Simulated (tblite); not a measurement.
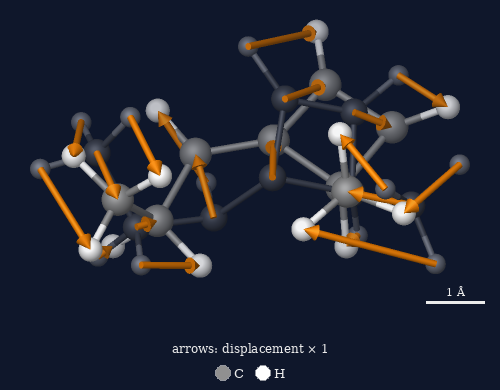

A relaxation of C8H12 (charge −1, multiplicity 2). The starting structure is drawn faded, the final one solid; orange arrows show the displacements, at their true length. The two geometries are superimposed by the best rigid fit.

Style: ball-and-stick. Shown at a tilt.

Theory: GFN2-xTB geometry optimisation, gas phase (tblite). 

What happened in the run?

An H atom moves most after the best rigid fit: 2.49 Å. By element the largest moves are H 2.49 Å, C 1.39 Å. Some distances before and after: C–C 1.535 → 1.374 Å, C–C 1.285 → 1.417 Å, C–C 1.452 → 1.526 Å, C–C 1.452 → 1.403 Å. Among the angles between lasting bonds that change: C–C–C 109.6° → 137.6°, C–C–C 110.0° → 132.5°, C–C–C 113.3° → 124.1°. Among other motions, torsion angles change about C–C by about 35°. After 161 geometry steps the energy has fallen by 60.6 kcal/mol. The run took 0.92 s on 1 thread of Arm Neoverse V2 (shared host).
